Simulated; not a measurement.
Molecular dynamics, with input and output: SnH3ClO (part 1 of 4)

System: SnH3ClO.
Method: RKS B3LYP-D4/def2-SVP.

It belongs to a series of runs on one base structure; here: dynamics from the highest image of the converged band. Figures and captions count atoms from 1; the log counts them from 0 in places.

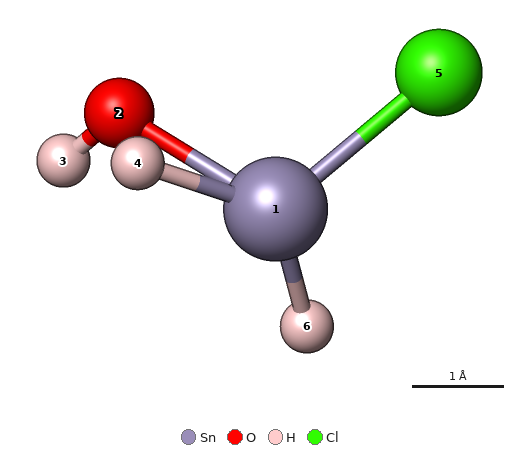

Figure 1. The input geometry (ball-and-stick view, seen at a tilt; atoms are numbered from 1 in the order of the input). Sticks mark near contacts. Bond lengths as drawn: Cl–Sn 2.38 Å, H–O 0.97 Å, H–Sn 1.74 to 1.77 Å and O–Sn 2.16 Å.

**The input**
```yaml
crystal:
  periodic: [false, false, false]
  atoms:
    - { symbol: Sn, position_ang: [0.21409, -0.038205, -0.337506] }
    - { symbol: O, position_ang: [0.842292, 0.213558, 1.715013] }
    - { symbol: H, position_ang: [0.750723, -0.573314, 2.280725] }
    - { symbol: H, position_ang: [1.787858, -0.002922, 0.46431] }
    - { symbol: Cl, position_ang: [-1.017912, 1.94486, -0.814412] }
    - { symbol: H, position_ang: [-1.002952, -1.278577, -0.380729] }
basis:
  gaussian: { orbitals: def2-SVP }
hamiltonian:
  xc: b3lyp
  dispersion: d4
md:
  timestep: 0.5
  n_steps: 200
  ensemble: nve
  temperature: 100.0
  initial_velocities: maxwell_boltzmann
  seed: 6415
```

Launched with:
```bash
dft run input.yaml --threads 1 --pin off --max-ram 2048MiB --backend cpu --events-out ev --progress --plain --runs-dir out
```

**What the program printed**
```
Engine: dft, x86_64-unknown-linux-gnu
Functional definition: B3LYP
  parameter a0 = 0.2
  parameter ax = 0.72
  parameter ac = 0.81
  exchange = (1 - a0 - ax)*slater_x + ax*b88_x + a0*exact_x
  correlation = (1 - ac)*vwn_rpa_c + ac*lyp_c
845 factors; integrals over basis functions are off by at most 4.0e-4 eV
mean field evaluation 1: about -20438.7816 eV, gradient 5.8e1 eV
mean field evaluation 2: about -20351.3515 eV, gradient 1.8e2 eV
mean field evaluation 4: about -20445.1785 eV, gradient 1.5e1 eV
mean field evaluation 8: about -20445.8004 eV, gradient 2.8e-1 eV
mean field evaluation 16: about -20445.8006 eV, gradient 6.7e-6 eV
mean field -20445.80063872 eV, -751.3693148114 hartree, gradient 6.9e-6 eV, S^2 0.000000; 0 other end points of the search recorded, 0 dependent functions left out
the calculation of the forces begins
reference -20445.80087024 eV, -751.3693233196 hartree; 25, 25 occupied and 48, 48 virtual orbitals, 845 factors
md step     0: t =     0.00 fs  T =   100.0 K  F+E_penalty+E_count = -20445.98262349 eV  E_kin = 0.051704 eV  conserved = -20445.93091949 eV  (28 SCF iters)
these checks for a lower state are left out or cut short: starts, cluster_reference, orbital_swaps, neighbouring_geometries, increment
845 factors; integrals over basis functions are off by at most 4.0e-4 eV
mean field -20445.79993940 eV, -751.3692891121 hartree, gradient 2.0e-5 eV, S^2 0.000000; 0 other end points of the search recorded, 0 dependent functions left out
the calculation of the forces begins
reference -20445.80017103 eV, -751.3692976243 hartree; 25, 25 occupied and 48, 48 virtual orbitals, 845 factors
md step     1: t =     0.50 fs  T =    98.7 K  F+E_penalty+E_count = -20445.98194472 eV  E_kin = 0.051045 eV  conserved = -20445.93089984 eV  (25 SCF iters)
[... from here on the SCF iterations and repeated set-up lines of each step are left out, up to the last step ...]
md step     2: t =     1.00 fs  T =    95.3 K  F+E_penalty+E_count = -20445.98015590 eV  E_kin = 0.049300 eV  conserved = -20445.93085637 eV  (25 SCF iters)
md step     3: t =     1.50 fs  T =    91.1 K  F+E_penalty+E_count = -20445.97793147 eV  E_kin = 0.047123 eV  conserved = -20445.93080835 eV  (25 SCF iters)
md step     4: t =     2.00 fs  T =    87.5 K  F+E_penalty+E_count = -20445.97602150 eV  E_kin = 0.045247 eV  conserved = -20445.93077488 eV  (25 SCF iters)
md step     5: t =     2.50 fs  T =    85.5 K  F+E_penalty+E_count = -20445.97495095 eV  E_kin = 0.044183 eV  conserved = -20445.93076789 eV  (25 SCF iters)
md step     6: t =     3.00 fs  T =    85.2 K  F+E_penalty+E_count = -20445.97483063 eV  E_kin = 0.044042 eV  conserved = -20445.93078855 eV  (24 SCF iters)
md step     7: t =     3.50 fs  T =    86.1 K  F+E_penalty+E_count = -20445.97533857 eV  E_kin = 0.044512 eV  conserved = -20445.93082701 eV  (25 SCF iters)
md step     8: t =     4.00 fs  T =    87.1 K  F+E_penalty+E_count = -20445.97587729 eV  E_kin = 0.045012 eV  conserved = -20445.93086532 eV  (26 SCF iters)
md step     9: t =     4.50 fs  T =    87.0 K  F+E_penalty+E_count = -20445.97585764 eV  E_kin = 0.044974 eV  conserved = -20445.93088369 eV  (26 SCF iters)
md step    10: t =     5.00 fs  T =    85.4 K  F+E_penalty+E_count = -20445.97500568 eV  E_kin = 0.044136 eV  conserved = -20445.93086964 eV  (26 SCF iters)
md step    11: t =     5.50 fs  T =    82.6 K  F+E_penalty+E_count = -20445.97355121 eV  E_kin = 0.042725 eV  conserved = -20445.93082595 eV  (26 SCF iters)
md step    12: t =     6.00 fs  T =    80.1 K  F+E_penalty+E_count = -20445.97217776 eV  E_kin = 0.041406 eV  conserved = -20445.93077208 eV  (26 SCF iters)
md step    13: t =     6.50 fs  T =    79.3 K  F+E_penalty+E_count = -20445.97171935 eV  E_kin = 0.040984 eV  conserved = -20445.93073500 eV  (26 SCF iters)
md step    14: t =     7.00 fs  T =    81.3 K  F+E_penalty+E_count = -20445.97274878 eV  E_kin = 0.042016 eV  conserved = -20445.93073289 eV  (26 SCF iters)
md step    15: t =     7.50 fs  T =    86.1 K  F+E_penalty+E_count = -20445.97530257 eV  E_kin = 0.044540 eV  conserved = -20445.93076280 eV  (26 SCF iters)
md step    16: t =     8.00 fs  T =    93.1 K  F+E_penalty+E_count = -20445.97892605 eV  E_kin = 0.048124 eV  conserved = -20445.93080202 eV  (26 SCF iters)
md step    17: t =     8.50 fs  T =   101.0 K  F+E_penalty+E_count = -20445.98301875 eV  E_kin = 0.052197 eV  conserved = -20445.93082181 eV  (25 SCF iters)
md step    18: t =     9.00 fs  T =   109.2 K  F+E_penalty+E_count = -20445.98727433 eV  E_kin = 0.056471 eV  conserved = -20445.93080330 eV  (32 SCF iters)
md step    19: t =     9.50 fs  T =   118.4 K  F+E_penalty+E_count = -20445.99197718 eV  E_kin = 0.061232 eV  conserved = -20445.93074474 eV  (32 SCF iters)
md step    20: t =    10.00 fs  T =   130.3 K  F+E_penalty+E_count = -20445.99803979 eV  E_kin = 0.067382 eV  conserved = -20445.93065781 eV  (29 SCF iters)
md step    21: t =    10.50 fs  T =   147.5 K  F+E_penalty+E_count = -20446.00682417 eV  E_kin = 0.076265 eV  conserved = -20445.93055940 eV  (26 SCF iters)
md step    22: t =    11.00 fs  T =   172.9 K  F+E_penalty+E_count = -20446.01988071 eV  E_kin = 0.089418 eV  conserved = -20445.93046242 eV  (29 SCF iters)
md step    23: t =    11.50 fs  T =   209.6 K  F+E_penalty+E_count = -20446.03874861 eV  E_kin = 0.108380 eV  conserved = -20445.93036832 eV  (29 SCF iters)
md step    24: t =    12.00 fs  T =   260.4 K  F+E_penalty+E_count = -20446.06492464 eV  E_kin = 0.134659 eV  conserved = -20445.93026600 eV  (30 SCF iters)
md step    25: t =    12.50 fs  T =   328.6 K  F+E_penalty+E_count = -20446.10004167 eV  E_kin = 0.169910 eV  conserved = -20445.93013168 eV  (29 SCF iters)
md step    26: t =    13.00 fs  T =   418.4 K  F+E_penalty+E_count = -20446.14624763 eV  E_kin = 0.216312 eV  conserved = -20445.92993574 eV  (30 SCF iters, 3 dispersion substeps)
md step    27: t =    13.50 fs  T =   535.8 K  F+E_penalty+E_count = -20446.20669491 eV  E_kin = 0.277043 eV  conserved = -20445.92965196 eV  (28 SCF iters, 3 dispersion substeps)
md step    28: t =    14.00 fs  T =   689.8 K  F+E_penalty+E_count = -20446.28595467 eV  E_kin = 0.356672 eV  conserved = -20445.92928294 eV  (28 SCF iters, 3 dispersion substeps)
md step    29: t =    14.50 fs  T =   891.8 K  F+E_penalty+E_count = -20446.39001328 eV  E_kin = 0.461112 eV  conserved = -20445.92890115 eV  (28 SCF iters, 3 dispersion substeps)
md step    30: t =    15.00 fs  T =  1153.7 K  F+E_penalty+E_count = -20446.52525559 eV  E_kin = 0.596529 eV  conserved = -20445.92872662 eV  (28 SCF iters, 3 dispersion substeps)
md step    31: t =    15.50 fs  T =  1481.7 K  F+E_penalty+E_count = -20446.69534997 eV  E_kin = 0.766089 eV  conserved = -20445.92926078 eV  (29 SCF iters, 3 dispersion substeps)
md step    32: t =    16.00 fs  T =  1862.1 K  F+E_penalty+E_count = -20446.89423139 eV  E_kin = 0.962797 eV  conserved = -20445.93143444 eV  (28 SCF iters, 3 dispersion substeps)
md step    33: t =    16.50 fs  T =  2238.1 K  F+E_penalty+E_count = -20447.09360084 eV  E_kin = 1.157189 eV  conserved = -20445.93641171 eV  (28 SCF iters, 3 dispersion substeps)
md step    34: t =    17.00 fs  T =  2485.8 K  F+E_penalty+E_count = -20447.22927337 eV  E_kin = 1.285282 eV  conserved = -20445.94399127 eV  (27 SCF iters, 3 dispersion substeps)
md step    35: t =    17.50 fs  T =  2442.5 K  F+E_penalty+E_count = -20447.21151527 eV  E_kin = 1.262894 eV  conserved = -20445.94862084 eV  (27 SCF iters, 3 dispersion substeps)
md step    36: t =    18.00 fs  T =  2074.8 K  F+E_penalty+E_count = -20447.01154612 eV  E_kin = 1.072776 eV  conserved = -20445.93877014 eV  (27 SCF iters, 3 dispersion substeps)
md step    37: t =    18.50 fs  T =  1713.8 K  F+E_penalty+E_count = -20446.80399199 eV  E_kin = 0.886085 eV  conserved = -20445.91790747 eV  (26 SCF iters, 3 dispersion substeps)
md step    38: t =    19.00 fs  T =  1854.3 K  F+E_penalty+E_count = -20446.87714335 eV  E_kin = 0.958754 eV  conserved = -20445.91838888 eV  (26 SCF iters, 3 dispersion substeps)
md step    39: t =    19.50 fs  T =  2481.3 K  F+E_penalty+E_count = -20447.22320223 eV  E_kin = 1.282954 eV  conserved = -20445.94024831 eV  (26 SCF iters, 3 dispersion substeps)
md step    40: t =    20.00 fs  T =  3071.6 K  F+E_penalty+E_count = -20447.53934176 eV  E_kin = 1.588145 eV  conserved = -20445.95119665 eV  (24 SCF iters, 3 dispersion substeps)
md step    41: t =    20.50 fs  T =  3270.6 K  F+E_penalty+E_count = -20447.63841704 eV  E_kin = 1.691009 eV  conserved = -20445.94740842 eV  (26 SCF iters, 3 dispersion substeps)
md step    42: t =    21.00 fs  T =  3100.4 K  F+E_penalty+E_count = -20447.54293911 eV  E_kin = 1.603031 eV  conserved = -20445.93990821 eV  (26 SCF iters, 3 dispersion substeps)
md step    43: t =    21.50 fs  T =  2734.9 K  F+E_penalty+E_count = -20447.34824062 eV  E_kin = 1.414030 eV  conserved = -20445.93421062 eV  (28 SCF iters, 3 dispersion substeps)
md step    44: t =    22.00 fs  T =  2329.0 K  F+E_penalty+E_count = -20447.13511836 eV  E_kin = 1.204209 eV  conserved = -20445.93090954 eV  (27 SCF iters, 3 dispersion substeps)
md step    45: t =    22.50 fs  T =  1980.2 K  F+E_penalty+E_count = -20446.95309629 eV  E_kin = 1.023825 eV  conserved = -20445.92927141 eV  (28 SCF iters, 3 dispersion substeps)
md step    46: t =    23.00 fs  T =  1737.9 K  F+E_penalty+E_count = -20446.82707417 eV  E_kin = 0.898544 eV  conserved = -20445.92852982 eV  (28 SCF iters, 3 dispersion substeps)
md step    47: t =    23.50 fs  T =  1624.2 K  F+E_penalty+E_count = -20446.76797468 eV  E_kin = 0.839801 eV  conserved = -20445.92817344 eV  (28 SCF iters, 3 dispersion substeps)
md step    48: t =    24.00 fs  T =  1650.4 K  F+E_penalty+E_count = -20446.78135282 eV  E_kin = 0.853304 eV  conserved = -20445.92804844 eV  (29 SCF iters, 3 dispersion substeps)
md step    49: t =    24.50 fs  T =  1820.3 K  F+E_penalty+E_count = -20446.86931160 eV  E_kin = 0.941165 eV  conserved = -20445.92814640 eV  (29 SCF iters, 3 dispersion substeps)
md step    50: t =    25.00 fs  T =  2131.0 K  F+E_penalty+E_count = -20447.03036920 eV  E_kin = 1.101795 eV  conserved = -20445.92857433 eV  (29 SCF iters, 3 dispersion substeps)
md step    51: t =    25.50 fs  T =  2569.9 K  F+E_penalty+E_count = -20447.25847273 eV  E_kin = 1.328732 eV  conserved = -20445.92974092 eV  (28 SCF iters, 3 dispersion substeps)
md step    52: t =    26.00 fs  T =  3101.7 K  F+E_penalty+E_count = -20447.53620435 eV  E_kin = 1.603713 eV  conserved = -20445.93249131 eV  (28 SCF iters, 3 dispersion substeps)
md step    53: t =    26.50 fs  T =  3643.6 K  F+E_penalty+E_count = -20447.82187229 eV  E_kin = 1.883913 eV  conserved = -20445.93795974 eV  (27 SCF iters, 3 dispersion substeps)
md step    54: t =    27.00 fs  T =  4041.0 K  F+E_penalty+E_count = -20448.03614981 eV  E_kin = 2.089357 eV  conserved = -20445.94679302 eV  (27 SCF iters, 3 dispersion substeps)
md step    55: t =    27.50 fs  T =  4073.1 K  F+E_penalty+E_count = -20448.06126226 eV  E_kin = 2.105962 eV  conserved = -20445.95530012 eV  (27 SCF iters, 3 dispersion substeps)
md step    56: t =    28.00 fs  T =  3597.9 K  F+E_penalty+E_count = -20447.80994365 eV  E_kin = 1.860235 eV  conserved = -20445.94970849 eV  (27 SCF iters, 3 dispersion substeps)
md step    57: t =    28.50 fs  T =  2894.2 K  F+E_penalty+E_count = -20447.41778290 eV  E_kin = 1.496412 eV  conserved = -20445.92137076 eV  (26 SCF iters, 3 dispersion substeps)
md step    58: t =    29.00 fs  T =  2685.9 K  F+E_penalty+E_count = -20447.29725734 eV  E_kin = 1.388702 eV  conserved = -20445.90855516 eV  (24 SCF iters, 3 dispersion substeps)
md step    59: t =    29.50 fs  T =  3250.0 K  F+E_penalty+E_count = -20447.61570493 eV  E_kin = 1.680405 eV  conserved = -20445.93530020 eV  (26 SCF iters, 3 dispersion substeps)
md step    60: t =    30.00 fs  T =  3978.7 K  F+E_penalty+E_count = -20448.01235629 eV  E_kin = 2.057170 eV  conserved = -20445.95518633 eV  (27 SCF iters, 3 dispersion substeps)
md step    61: t =    30.50 fs  T =  4280.0 K  F+E_penalty+E_count = -20448.16524494 eV  E_kin = 2.212923 eV  conserved = -20445.95232184 eV  (27 SCF iters, 3 dispersion substeps)
md step    62: t =    31.00 fs  T =  4103.9 K  F+E_penalty+E_count = -20448.06431437 eV  E_kin = 2.121882 eV  conserved = -20445.94243286 eV  (27 SCF iters, 3 dispersion substeps)
md step    63: t =    31.50 fs  T =  3666.4 K  F+E_penalty+E_count = -20447.83045371 eV  E_kin = 1.895684 eV  conserved = -20445.93476941 eV  (27 SCF iters, 3 dispersion substeps)
md step    64: t =    32.00 fs  T =  3173.0 K  F+E_penalty+E_count = -20447.57108681 eV  E_kin = 1.640569 eV  conserved = -20445.93051785 eV  (27 SCF iters, 3 dispersion substeps)
md step    65: t =    32.50 fs  T =  2748.6 K  F+E_penalty+E_count = -20447.34974325 eV  E_kin = 1.421134 eV  conserved = -20445.92860949 eV  (27 SCF iters, 3 dispersion substeps)
md step    66: t =    33.00 fs  T =  2452.6 K  F+E_penalty+E_count = -20447.19604625 eV  E_kin = 1.268087 eV  conserved = -20445.92795919 eV  (27 SCF iters, 3 dispersion substeps)
md step    67: t =    33.50 fs  T =  2306.2 K  F+E_penalty+E_count = -20447.12021957 eV  E_kin = 1.192384 eV  conserved = -20445.92783596 eV  (27 SCF iters, 3 dispersion substeps)
md step    68: t =    34.00 fs  T =  2314.1 K  F+E_penalty+E_count = -20447.12438164 eV  E_kin = 1.196464 eV  conserved = -20445.92791716 eV  (27 SCF iters, 3 dispersion substeps)
md step    69: t =    34.50 fs  T =  2474.3 K  F+E_penalty+E_count = -20447.20748819 eV  E_kin = 1.279306 eV  conserved = -20445.92818253 eV  (27 SCF iters, 3 dispersion substeps)
md step    70: t =    35.00 fs  T =  2778.8 K  F+E_penalty+E_count = -20447.36564808 eV  E_kin = 1.436744 eV  conserved = -20445.92890403 eV  (27 SCF iters, 3 dispersion substeps)
md step    71: t =    35.50 fs  T =  3205.1 K  F+E_penalty+E_count = -20447.58793194 eV  E_kin = 1.657182 eV  conserved = -20445.93075038 eV  (27 SCF iters, 3 dispersion substeps)
md step    72: t =    36.00 fs  T =  3696.5 K  F+E_penalty+E_count = -20447.84601021 eV  E_kin = 1.911252 eV  conserved = -20445.93475830 eV  (27 SCF iters, 3 dispersion substeps)
md step    73: t =    36.50 fs  T =  4135.6 K  F+E_penalty+E_count = -20448.08025315 eV  E_kin = 2.138257 eV  conserved = -20445.94199637 eV  (27 SCF iters, 3 dispersion substeps)
md step    74: t =    37.00 fs  T =  4328.1 K  F+E_penalty+E_count = -20448.18926688 eV  E_kin = 2.237779 eV  conserved = -20445.95148803 eV  (27 SCF iters, 3 dispersion substeps)
md step    75: t =    37.50 fs  T =  4063.6 K  F+E_penalty+E_count = -20448.05598130 eV  E_kin = 2.101035 eV  conserved = -20445.95494637 eV  (27 SCF iters, 3 dispersion substeps)
md step    76: t =    38.00 fs  T =  3364.7 K  F+E_penalty+E_count = -20447.67751898 eV  E_kin = 1.739693 eV  conserved = -20445.93782625 eV  (25 SCF iters, 3 dispersion substeps)
md step    77: t =    38.50 fs  T =  2755.7 K  F+E_penalty+E_count = -20447.33698854 eV  E_kin = 1.424823 eV  conserved = -20445.91216543 eV  (27 SCF iters, 3 dispersion substeps)
md step    78: t =    39.00 fs  T =  2835.8 K  F+E_penalty+E_count = -20447.38652286 eV  E_kin = 1.466244 eV  conserved = -20445.92027842 eV  (26 SCF iters, 3 dispersion substeps)
md step    79: t =    39.50 fs  T =  3433.5 K  F+E_penalty+E_count = -20447.72119228 eV  E_kin = 1.775258 eV  conserved = -20445.94593387 eV  (26 SCF iters, 3 dispersion substeps)
md step    80: t =    40.00 fs  T =  3898.6 K  F+E_penalty+E_count = -20447.96847187 eV  E_kin = 2.015707 eV  conserved = -20445.95276439 eV  (27 SCF iters, 3 dispersion substeps)
md step    81: t =    40.50 fs  T =  3930.9 K  F+E_penalty+E_count = -20447.97820528 eV  E_kin = 2.032411 eV  conserved = -20445.94579455 eV  (27 SCF iters, 3 dispersion substeps)
md step    82: t =    41.00 fs  T =  3629.2 K  F+E_penalty+E_count = -20447.81425366 eV  E_kin = 1.876456 eV  conserved = -20445.93779782 eV  (28 SCF iters, 3 dispersion substeps)
md step    83: t =    41.50 fs  T =  3187.0 K  F+E_penalty+E_count = -20447.58054470 eV  E_kin = 1.647806 eV  conserved = -20445.93273851 eV  (28 SCF iters, 3 dispersion substeps)
md step    84: t =    42.00 fs  T =  2745.3 K  F+E_penalty+E_count = -20447.34957836 eV  E_kin = 1.419415 eV  conserved = -20445.93016310 eV  (27 SCF iters, 3 dispersion substeps)
md step    85: t =    42.50 fs  T =  2381.9 K  F+E_penalty+E_count = -20447.16050080 eV  E_kin = 1.231533 eV  conserved = -20445.92896812 eV  (27 SCF iters, 3 dispersion substeps)
md step    86: t =    43.00 fs  T =  2134.5 K  F+E_penalty+E_count = -20447.03202639 eV  E_kin = 1.103641 eV  conserved = -20445.92838574 eV  (27 SCF iters, 3 dispersion substeps)
md step    87: t =    43.50 fs  T =  2021.7 K  F+E_penalty+E_count = -20446.97333222 eV  E_kin = 1.045276 eV  conserved = -20445.92805646 eV  (28 SCF iters, 3 dispersion substeps)
md step    88: t =    44.00 fs  T =  2053.7 K  F+E_penalty+E_count = -20446.98978749 eV  E_kin = 1.061852 eV  conserved = -20445.92793526 eV  (28 SCF iters, 3 dispersion substeps)
md step    89: t =    44.50 fs  T =  2234.6 K  F+E_penalty+E_count = -20447.08352417 eV  E_kin = 1.155360 eV  conserved = -20445.92816375 eV  (28 SCF iters, 3 dispersion substeps)
md step    90: t =    45.00 fs  T =  2557.2 K  F+E_penalty+E_count = -20447.25130033 eV  E_kin = 1.322168 eV  conserved = -20445.92913269 eV  (27 SCF iters, 3 dispersion substeps)
md step    91: t =    45.50 fs  T =  2991.4 K  F+E_penalty+E_count = -20447.47825428 eV  E_kin = 1.546657 eV  conserved = -20445.93159690 eV  (26 SCF iters, 3 dispersion substeps)
md step    92: t =    46.00 fs  T =  3462.1 K  F+E_penalty+E_count = -20447.72669482 eV  E_kin = 1.790031 eV  conserved = -20445.93666349 eV  (27 SCF iters, 3 dispersion substeps)
md step    93: t =    46.50 fs  T =  3824.1 K  F+E_penalty+E_count = -20447.92240047 eV  E_kin = 1.977194 eV  conserved = -20445.94520619 eV  (28 SCF iters, 3 dispersion substeps)
md step    94: t =    47.00 fs  T =  3858.5 K  F+E_penalty+E_count = -20447.94968392 eV  E_kin = 1.995017 eV  conserved = -20445.95466683 eV  (27 SCF iters, 3 dispersion substeps)
md step    95: t =    47.50 fs  T =  3388.2 K  F+E_penalty+E_count = -20447.70471656 eV  E_kin = 1.751827 eV  conserved = -20445.95288994 eV  (26 SCF iters, 3 dispersion substeps)
md step    96: t =    48.00 fs  T =  2605.6 K  F+E_penalty+E_count = -20447.27444683 eV  E_kin = 1.347224 eV  conserved = -20445.92722253 eV  (26 SCF iters, 3 dispersion substeps)
md step    97: t =    48.50 fs  T =  2216.1 K  F+E_penalty+E_count = -20447.05384583 eV  E_kin = 1.145793 eV  conserved = -20445.90805314 eV  (26 SCF iters, 3 dispersion substeps)
md step    98: t =    49.00 fs  T =  2646.8 K  F+E_penalty+E_count = -20447.29924480 eV  E_kin = 1.368525 eV  conserved = -20445.93071993 eV  (27 SCF iters, 3 dispersion substeps)
md step    99: t =    49.50 fs  T =  3383.8 K  F+E_penalty+E_count = -20447.70369218 eV  E_kin = 1.749552 eV  conserved = -20445.95413974 eV  (27 SCF iters, 3 dispersion substeps)
md step   100: t =    50.00 fs  T =  3756.8 K  F+E_penalty+E_count = -20447.89609517 eV  E_kin = 1.942394 eV  conserved = -20445.95370159 eV  (27 SCF iters, 3 dispersion substeps)
```

Timing: the B3LYP-D4/def2-SVP dynamics run behind this (6 atoms in its input) took 11 min on one thread of AMD EPYC 7R43 (Zen 3), with a peak memory of 0.16 GiB. The host was shared, so the time is rough. The program was a development build.
